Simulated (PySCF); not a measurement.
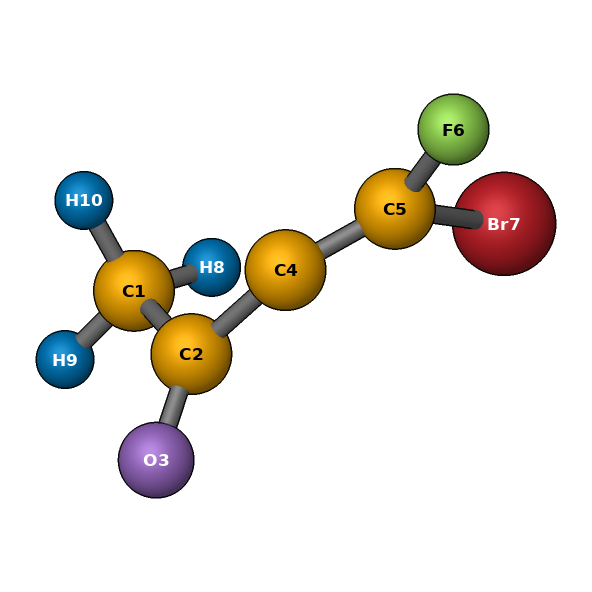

The questions are on Mulliken spin populations. State: neutral, doublet. Computed geometry: GFN2-xTB optimisation. No frequency run is at hand to confirm it as a minimum. Method: UKS B3LYP, def2-TZVP-core on Br, pcH-1 on C F H O, non-relativistic (PySCF 2.14.0).

### Which atom carries the largest spin population?

C4 (0.83 e).

### Which atom has the lowest spin population?

C2, C5 (−0.09 e); a negative value comes from spin polarisation.

List the Mulliken spin populations.

```tsv
atom	value (e)
C1	0.03
C2	−0.09
O3	0.17
C4	0.83
C5	−0.09
F6	0.01
Br7	0.14
H8	0.00
H9	0.00
H10	0.00
```

Mulliken values depend strongly on the basis set. The geometry is semi-empirical. Around Br such bond lengths and angles can be off by a tenth of an ångström or more and by several degrees, and values that hang on the shape move with them.

Cost: the PySCF run behind this (10 atoms in its input) needed 2.3 min on one thread of Arm Neoverse V2, with a peak memory of 1.2 GiB. The host was shared, so the time is rough.
